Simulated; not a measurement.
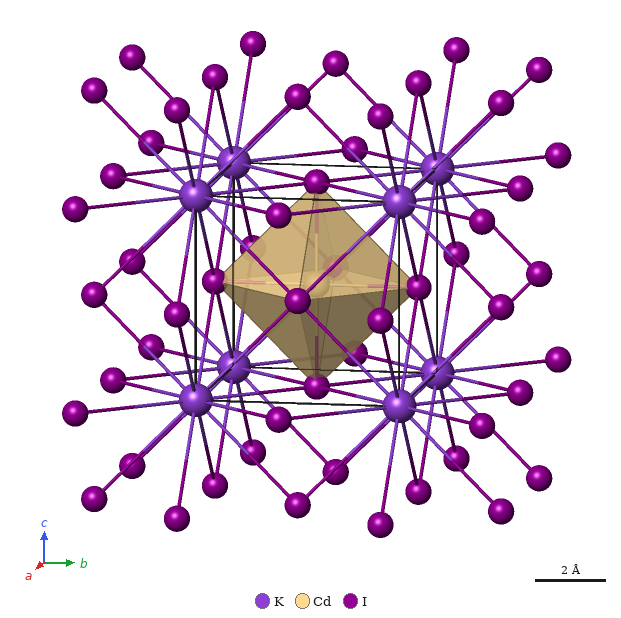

Crystal structure, polyhedral style, seen slightly off an axis. Lines trace the edges of the conventional unit cell. A few atoms beyond the faces are included.

KCdI3, cubic perovskite, space group Pm-3m (No. 221), a = 5.937 Å, b = 5.937 Å, c = 5.937 Å, α = 90.00°, β = 90.00°, γ = 90.00°. Origin of the cell: a structure type filled with these elements by a generator (whether the compound takes this form wasn't checked). Earlier steps of the study, as a rule a relaxation of our own, may have changed the cell and positions, so they can lie some per cent off the listed ones. The program was used for an electronic-structure calculation on it.

This one geometry was computed with an electronic-structure code (DFT, plane waves, PAW) at three levels of theory: HSE06, r2SCAN and PBE. It was relaxed beforehand with r2SCAN.

Q: How does the band gap change with the level of theory?

A: PBE: a metal; r2SCAN: a gap of 0.18 eV, indirect; HSE06: a gap of 0.59 eV, indirect.

Q: Collect the results in a table.

A:
| level | cutoff (eV) | k-mesh of the run's cell | gap (eV) | pressure (GPa) |
| --- | --- | --- | --- | --- |
| HSE06 | 420 | 4×4×4 | 0.59 | 0.1 |
| r2SCAN | 500 | 4×4×4 | 0.18 | 0.0 |
| PBE | 420 | 4×4×4 | metal | 0.6 |

Gaps are taken on the k-mesh, the band path or extra points of each run.

Wall times with 5 atoms in the input: PBE single point, 2.5 s; r2SCAN single point, 5.3 s; HSE06 single point, 1.8 min. They ran on 4 threads of Arm Neoverse V1. Launch command: `dft run input.yaml --threads 4 --pin off --max-ram 4608MiB --backend cpu --events-out ev --progress --plain --runs-dir out`. Each time covers all that its run computed. The hosts were shared, so the times are rough. The program was a development build.
